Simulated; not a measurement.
# Calculations on ThCoGe

## 1. Relaxation

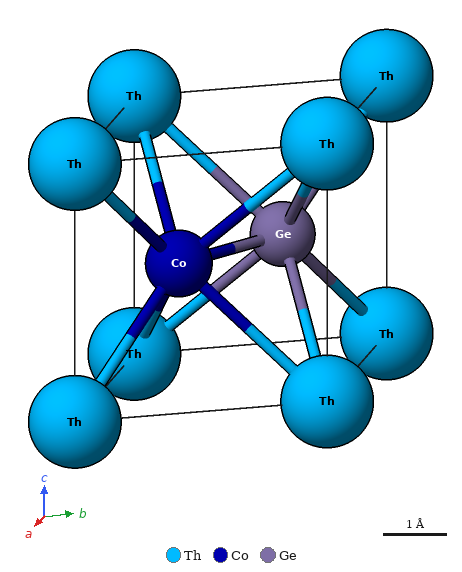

Solid ThCoGe (built on the BaPtSb type) (coarse preliminary run), before the relaxation. Style: ball-and-stick. Shown: the cell of the calculation, slightly off an axis.

Case: volume 22.265 Å^3/atom.

All numbers below come from DFT PBEsol, scalar-relativistic, plane waves, PAW.

Input
```yaml
crystal:
  lattice:
    - [4.2373322634, 0.0, 0.0]
    - [-2.1186661317, 3.6696373844, 0.0]
    - [0.0, 0.0, 4.2955580871]
  atoms:
    - { symbol: Th, position: [0.0, 0.0, 0.0] }
    - { symbol: Co, position: [0.6666666667, 0.3333333333, 0.5], spin: 0.83 }
    - { symbol: Ge, position: [0.3333333333, 0.6666666667, 0.5] }
basis:
  ecutwfc: 420
  ecutrho_ratio: 4
kpoints:
  mp_grid: { grid: [6, 6, 4] }
hamiltonian:
  xc: pbesol
scf:
  occupations: { method: gaussian, width: 0.05 }
output:
  forces: true
  stress: true
  eigenvalues: true
  populations: true
magnetization:
  spin_polarized: true
relax:
  f_tol: 0.04
  max_steps: 40
  cell: { stress_tol: 0.4, fix: [volume] }
```

Command:
```bash
dft run input.yaml --threads 4 --pin off --max-ram 4096MiB --backend cpu --events-out ev --progress --plain --runs-dir out
```

Q: What does the optimiser find from here?

A: The atoms keep their places relative to the cell (all moves are under 0.005 Å). The drawn cell changes at constant volume: a = b 4.237 → 4.248 Å (+0.3 %), c 4.296 → 4.274 Å (−0.5 %). Some distances before and after: Co2–Ge3 2.446 → 2.453 Å. The space group stays P-6m2 (No. 187). The energy falls by 0.3 meV per atom in 1 accepted move (2 points after the start). All forces vanish by symmetry, so only the cell relaxes. The pressure goes from −13.34 to −13.41 GPa. The SCF was repeated once at an unchanged geometry on a basis and grid sized afresh for the cell, which shifted the energy by less than 0.05 meV per atom at most.

Final geometry:

```
CELL_PARAMETERS angstrom
4.24820 0.00000 0.00000
-2.12410 3.67905 0.00000
0.00000 0.00000 4.27361
ATOMIC_POSITIONS crystal
Th 0.00000 0.00000 0.00000
Co 0.66667 0.33333 0.50000
Ge 0.33333 0.66667 0.50000
```

## 2. Relaxation

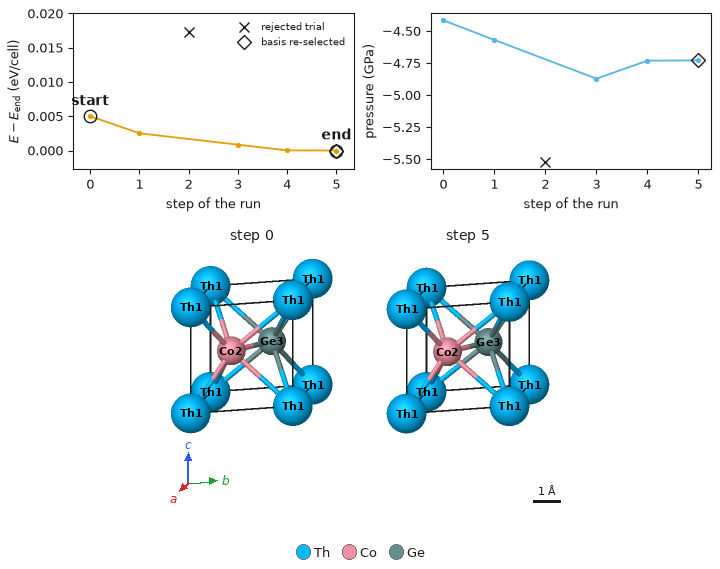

First and last geometry of a relaxation of crystalline ThCoGe (built on the BaPtSb type) (coarse preliminary run), with the history of the run. A ball-and-stick model of the cell of the calculation, seen slightly off an axis.

Case: volume 20.094 Å^3/atom.

These are results of an electronic-structure code, DFT PBEsol, scalar-relativistic, plane waves, PAW, not measurements.

Input
```yaml
crystal:
  lattice:
    - [4.1142499749, 0.0, 0.0]
    - [-2.0571249874, 3.5630449958, 0.0]
    - [0.0, 0.0, 4.1121646568]
  atoms:
    - { symbol: Th, position: [0.0, 0.0, 0.0] }
    - { symbol: Co, position: [0.6666666667, 0.3333333333, 0.5], spin: 0.64 }
    - { symbol: Ge, position: [0.3333333333, 0.6666666667, 0.5] }
basis:
  ecutwfc: 420
  ecutrho_ratio: 4
kpoints:
  mp_grid: { grid: [6, 6, 4] }
hamiltonian:
  xc: pbesol
scf:
  occupations: { method: gaussian, width: 0.05 }
output:
  forces: true
  stress: true
  eigenvalues: true
  populations: true
magnetization:
  spin_polarized: true
relax:
  f_tol: 0.04
  max_steps: 40
  cell: { stress_tol: 0.4, fix: [volume] }
```

Run as
```bash
dft run input.yaml --threads 4 --pin off --max-ram 4096MiB --backend cpu --events-out ev --progress --plain --runs-dir out
```

**Read the history and describe the run.**

It converged. After 3 accepted moves (5 points after the start) the energy has fallen by 5.0 meV per cell of the calculation. All forces vanish by symmetry, so only the cell relaxes. The pressure goes from −4.42 to −4.73 GPa. The line search rejected the trial step at point 2 of the run. At 1 point the geometry stayed and the basis and grid were re-selected for the new cell (energy shift of less than 0.05 meV per cell of the calculation at most each time). No atom moves by more than 0.005 Å relative to the cell. The drawn cell changes at constant volume: a = b 4.114 → 4.147 Å (+0.8 %), c 4.112 → 4.047 Å (−1.6 %). Near-neighbour distances that change, for instance: Co2–Ge3 2.375 → 2.394 Å, Th1–Co2 3.142 → 3.135 Å, Th1–Ge3 3.142 → 3.135 Å. The space group stays P-6m2 (No. 187).

Limits of the set-up: the k-point mesh is coarse for a cell with partly filled bands.

## 3. A change

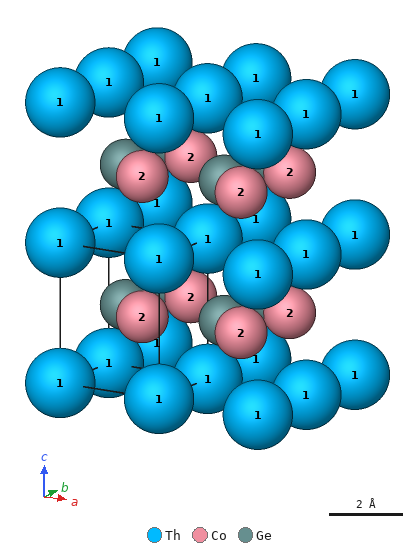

This is a crystal of ThCoGe (built on the BaPtSb type). The picture is a spheres-only view of the cell of the calculation, repeated 2 × 2 × 2 with one cell outlined, seen slightly off an axis.

All numbers below come from DFT PBEsol, scalar-relativistic, plane waves, PAW. Set-up: plane-wave cutoff 420 eV; k-point mesh 10 × 10 × 8; occupations gaussian; smearing width 0.05 eV; collinear spin.

The variant: The volume is changed by −2.0 %. The cell's shape and the atoms are relaxed at that volume.

Input
```yaml
crystal:
  lattice:
    - [4.1026657493, 0.0, 0.0]
    - [-2.0513328746, 3.5530127621, 0.0]
    - [0.0, 0.0, 3.8713275483]
  atoms:
    - { symbol: Th, position: [0.0, 0.0, 0.0] }
    - { symbol: Co, position: [0.6666666667, 0.3333333333, 0.5], spin: 0.05 }
    - { symbol: Ge, position: [0.3333333333, 0.6666666667, 0.5] }
basis:
  ecutwfc: 420
  ecutrho_ratio: 4
kpoints:
  mp_grid: { grid: [10, 10, 8] }
hamiltonian:
  xc: pbesol
scf:
  occupations: { method: gaussian, width: 0.05 }
output:
  forces: true
  stress: true
  eigenvalues: true
  populations: true
magnetization:
  spin_polarized: true
relax:
  f_tol: 0.01
  max_steps: 40
  cell: { stress_tol: 0.1, fix: [volume] }
```

Command:
```bash
dft run input.yaml --threads 4 --pin off --max-ram 4096MiB --backend cpu --events-out ev --progress --plain --runs-dir out
```

> What is the effect?

Cell: a = b 4.130 → 4.170 Å (+1.0 %), c 3.897 → 3.748 Å (−3.8 %). Volume −2.0 %. The atoms keep their places relative to the cell (all moves are under 0.005 Å). Near-neighbour distances before and after: Co–Th 3.080 → 3.051 Å, Ge–Th 3.080 → 3.051 Å, Co–Ge 2.385 → 2.407 Å. The space group stays P-6m2 (No. 187). The energy changes by less than 1 meV per atom. Pressure: 0.1 GPa before, 1.9 GPa after.

The changed structure in the same view:

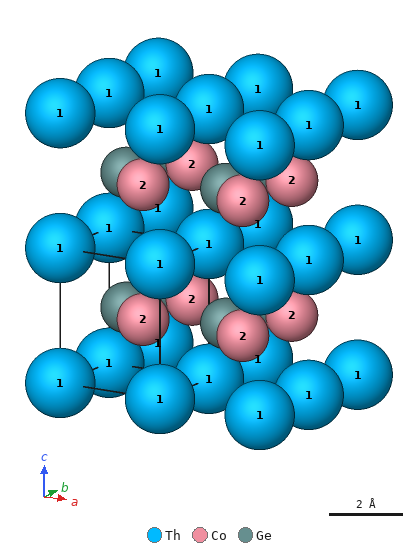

Time and hardware: 3 of the runs behind this (PBEsol fixed-volume relaxation; inputs of 3 atoms) took 8.5 to 18 s of wall time each, on 4 threads of Arm Neoverse V2. The hosts were shared with other jobs. The program was a development build.
